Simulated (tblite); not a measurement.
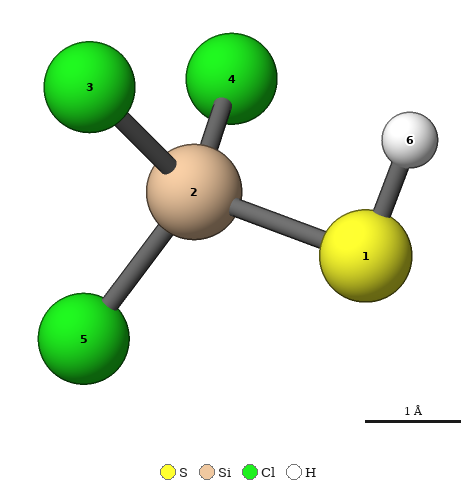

The input geometry (ball-and-stick view, seen at a tilt; atoms are numbered from 1 in the order of the input).

# Geometry relaxation, with input and output: SiHSCl₃

SiHSCl₃ (Cl3Si(SH)), computed with GFN2-xTB geometry optimisation, gas phase (tblite 0.8.0).

Input:
```
{"job": {"xc": "GFN2-xTB", "basis": "xTB", "kind": "relax"}, "charge": 0, "multiplicity": 1}
S      1.398000    -1.075100    -0.289300
Si    -0.431100    -0.002700    -0.024800
Cl    -0.584500     0.669800     1.900100
Cl    -0.511800     1.626300    -1.246400
Cl    -2.057300    -1.161400    -0.398200
H      2.189900    -0.054900     0.037200
```

The first line tells a small driver script what to run in tblite; the rest is the geometry in Å.

Launched with:
```bash
OMP_NUM_THREADS=1 python <driver script> task.json out
```

The program's output:
```
step      E/eV     max force
  0    -524.48435    0.799
  1    -524.49563    0.482
  2    -524.50344    0.193
  3    -524.50455    0.186
  4    -524.50882    0.168
  5    -524.51062    0.160
  6    -524.51196    0.113
  7    -524.51273    0.113
  8    -524.51325    0.068
  9    -524.51347    0.050
 10    -524.51364    0.045
 11    -524.51387    0.060
 12    -524.51418    0.071
 13    -524.51446    0.057
 14    -524.51461    0.031
 15    -524.51461    0.031
 16    -524.51464    0.030
 17    -524.51475    0.025
 18    -524.51478    0.029
 19    -524.51485    0.020
 20    -524.51486    0.009
 21    -524.51487    0.009
 22    -524.51488    0.012
 23    -524.51490    0.017
 24    -524.51492    0.017
 25    -524.51493    0.013
 26    -524.51494    0.006
 27    -524.51494    0.005
 28    -524.51494    0.006
 29    -524.51494    0.005
 30    -524.51495    0.004
 31    -524.51495    0.004
```

Trajectory as extended XYZ (Å, eV, eV/Å), 12 frames, from step=0 to step=31:
```
6
Properties=species:S:1:pos:R:3:forces:R:3 step=0 energy=-524.48435
S     1.3980   -1.0751   -0.2893    0.1800  -0.0910  -0.0410
Si   -0.4311   -0.0027   -0.0248   -0.6900   0.3590   0.1840
Cl   -0.5845    0.6698    1.9001    0.0820  -0.0960  -0.2440
Cl   -0.5118    1.6263   -1.2464    0.0740  -0.1930   0.1060
Cl   -2.0573   -1.1614   -0.3982    0.4000   0.0940   0.0170
H     2.1899   -0.0549    0.0372   -0.0460  -0.0720  -0.0220
6
Properties=species:S:1:pos:R:3:forces:R:3 step=2 energy=-524.50344
S     1.4012   -1.0772   -0.2909   -0.1820   0.0630  -0.0010
Si   -0.4564    0.0113   -0.0173    0.0080   0.0610   0.0360
Cl   -0.5808    0.6661    1.8911    0.0420   0.0090   0.0350
Cl   -0.5084    1.6188   -1.2426    0.0470  -0.0070  -0.0190
Cl   -2.0407   -1.1590   -0.3981    0.0950  -0.0960  -0.0420
H     2.1882   -0.0579    0.0362   -0.0090  -0.0300  -0.0090
6
Properties=species:S:1:pos:R:3:forces:R:3 step=5 energy=-524.51062
S     1.3711   -1.0671   -0.2920    0.0280  -0.0240  -0.0100
Si   -0.4677    0.0290   -0.0077    0.0360  -0.0270  -0.0250
Cl   -0.5713    0.6676    1.8968   -0.0110   0.0700   0.1430
Cl   -0.4981    1.6163   -1.2459   -0.0030   0.1110  -0.0650
Cl   -2.0151   -1.1775   -0.4065   -0.0050  -0.0880  -0.0290
H     2.1842   -0.0663    0.0337   -0.0450  -0.0430  -0.0140
6
Properties=species:S:1:pos:R:3:forces:R:3 step=8 energy=-524.51325
S     1.3609   -1.0670   -0.2940    0.0280  -0.0600  -0.0150
Si   -0.4705    0.0358   -0.0048   -0.0160   0.0270   0.0150
Cl   -0.5685    0.6749    1.9106   -0.0200   0.0220  -0.0320
Cl   -0.4943    1.6251   -1.2521   -0.0210   0.0150   0.0310
Cl   -2.0031   -1.1934   -0.4127    0.0350  -0.0010   0.0030
H     2.1786   -0.0734    0.0314   -0.0050  -0.0030  -0.0010
6
Properties=species:S:1:pos:R:3:forces:R:3 step=11 energy=-524.51387
S     1.3625   -1.0733   -0.2959   -0.0400   0.0310   0.0110
Si   -0.4711    0.0388   -0.0034    0.0520  -0.0260  -0.0160
Cl   -0.5710    0.6798    1.9099   -0.0140   0.0190  -0.0230
Cl   -0.4967    1.6296   -1.2493   -0.0150   0.0020   0.0330
Cl   -1.9970   -1.1967   -0.4134    0.0160  -0.0020   0.0020
H     2.1765   -0.0761    0.0305    0.0000  -0.0250  -0.0080
6
Properties=species:S:1:pos:R:3:forces:R:3 step=14 energy=-524.51461
S     1.3581   -1.0788   -0.2973   -0.0040   0.0230   0.0080
Si   -0.4654    0.0404   -0.0031   -0.0120  -0.0200  -0.0150
Cl   -0.5767    0.6903    1.9052   -0.0010   0.0120   0.0080
Cl   -0.5025    1.6366   -1.2399   -0.0010   0.0100   0.0050
Cl   -1.9844   -1.2025   -0.4143   -0.0080  -0.0080  -0.0020
H     2.1740   -0.0840    0.0279    0.0260  -0.0170  -0.0050
6
Properties=species:S:1:pos:R:3:forces:R:3 step=16 energy=-524.51464
S     1.3580   -1.0785   -0.2972   -0.0040   0.0160   0.0060
Si   -0.4656    0.0401   -0.0033   -0.0120  -0.0120  -0.0090
Cl   -0.5768    0.6904    1.9053   -0.0020   0.0100   0.0030
Cl   -0.5025    1.6367   -1.2399   -0.0010   0.0080   0.0060
Cl   -1.9845   -1.2026   -0.4143   -0.0090  -0.0090  -0.0020
H     2.1744   -0.0842    0.0278    0.0270  -0.0120  -0.0030
6
Properties=species:S:1:pos:R:3:forces:R:3 step=19 energy=-524.51485
S     1.3575   -1.0758   -0.2961    0.0060  -0.0100  -0.0030
Si   -0.4685    0.0388   -0.0044    0.0000   0.0160   0.0120
Cl   -0.5773    0.6925    1.9049   -0.0060   0.0000  -0.0130
Cl   -0.5030    1.6383   -1.2381   -0.0070  -0.0010   0.0050
Cl   -1.9868   -1.2050   -0.4149    0.0030  -0.0010   0.0000
H     2.1813   -0.0868    0.0271    0.0040  -0.0040  -0.0010
6
Properties=species:S:1:pos:R:3:forces:R:3 step=22 energy=-524.51488
S     1.3578   -1.0761   -0.2962   -0.0030   0.0000   0.0000
Si   -0.4687    0.0397   -0.0038    0.0070  -0.0070  -0.0060
Cl   -0.5781    0.6929    1.9039   -0.0070   0.0050   0.0060
Cl   -0.5038    1.6386   -1.2374   -0.0060   0.0040   0.0000
Cl   -1.9867   -1.2053   -0.4149    0.0080   0.0030   0.0010
H     2.1826   -0.0877    0.0268    0.0000  -0.0060  -0.0020
6
Properties=species:S:1:pos:R:3:forces:R:3 step=25 energy=-524.51493
S     1.3580   -1.0772   -0.2963   -0.0070  -0.0010   0.0000
Si   -0.4674    0.0404   -0.0036    0.0030  -0.0040  -0.0060
Cl   -0.5815    0.6949    1.9032    0.0000   0.0040   0.0120
Cl   -0.5072    1.6402   -1.2358    0.0010   0.0040  -0.0040
Cl   -1.9842   -1.2053   -0.4148    0.0010  -0.0040  -0.0020
H     2.1855   -0.0911    0.0257    0.0020   0.0010   0.0000
6
Properties=species:S:1:pos:R:3:forces:R:3 step=28 energy=-524.51494
S     1.3576   -1.0773   -0.2963    0.0000   0.0000   0.0000
Si   -0.4672    0.0404   -0.0038   -0.0030   0.0040   0.0040
Cl   -0.5819    0.6954    1.9038    0.0010  -0.0010  -0.0010
Cl   -0.5075    1.6407   -1.2359    0.0010   0.0000  -0.0010
Cl   -1.9839   -1.2057   -0.4149    0.0030  -0.0020  -0.0010
H     2.1860   -0.0915    0.0255   -0.0020  -0.0020  -0.0010
6
Properties=species:S:1:pos:R:3:forces:R:3 step=31 energy=-524.51495
S     1.3571   -1.0774   -0.2964   -0.0030   0.0020   0.0010
Si   -0.4674    0.0412   -0.0034   -0.0010  -0.0010   0.0000
Cl   -0.5821    0.6957    1.9043    0.0000   0.0000  -0.0030
Cl   -0.5076    1.6411   -1.2361    0.0010  -0.0020   0.0020
Cl   -1.9829   -1.2065   -0.4152    0.0030   0.0010   0.0000
H     2.1861   -0.0922    0.0252    0.0000  -0.0010   0.0000
```

Key numbers:

| quantity | value |
| --- | --- |
| outcome | converged |
| total energy | −524.5149 eV |
| hardware | 1 CPU thread, shared host |
| peak memory | 0.18 GiB |

The GFN2-xTB geometry optimisation behind this (6 atoms in its input) took 0.43 s on one thread of Intel Xeon Platinum 8488C. The machine was shared with other jobs, which can slow a run.
